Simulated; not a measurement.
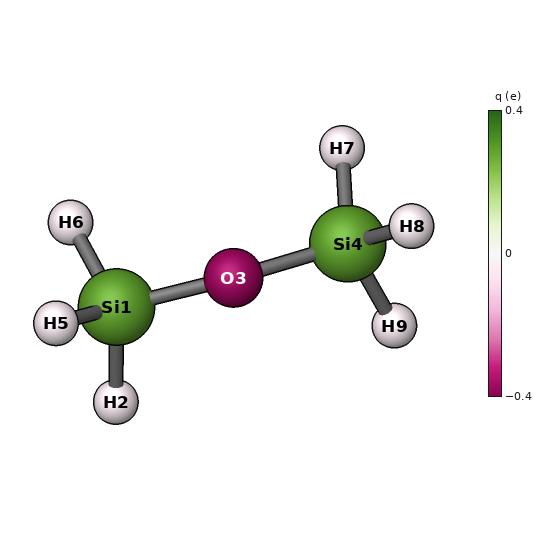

Atoms are coloured by their Mulliken charges. The geometry was computed by an optimisation with PBE0-D4/def2-TZVP. Properties computed with RKS PBE0-D4/def2-TZVP.

Give the Mulliken charges atom by atom.

| atom | value (e) |
| --- | --- |
| Si1 | 0.28 |
| H2 | −0.03 |
| O3 | −0.37 |
| Si4 | 0.28 |
| H5 | −0.03 |
| H6 | −0.03 |
| H7 | −0.03 |
| H8 | −0.03 |
| H9 | −0.03 |

Mulliken values depend strongly on the basis set and can even reverse the polarity of a bond.

Timing: the PBE0-D4/def2-TZVP vibrational analysis behind this (9 atoms in its input) took 60 s of wall time on 8 threads of Intel Xeon at 2.5 GHz. The host was shared, and the program was a development build.
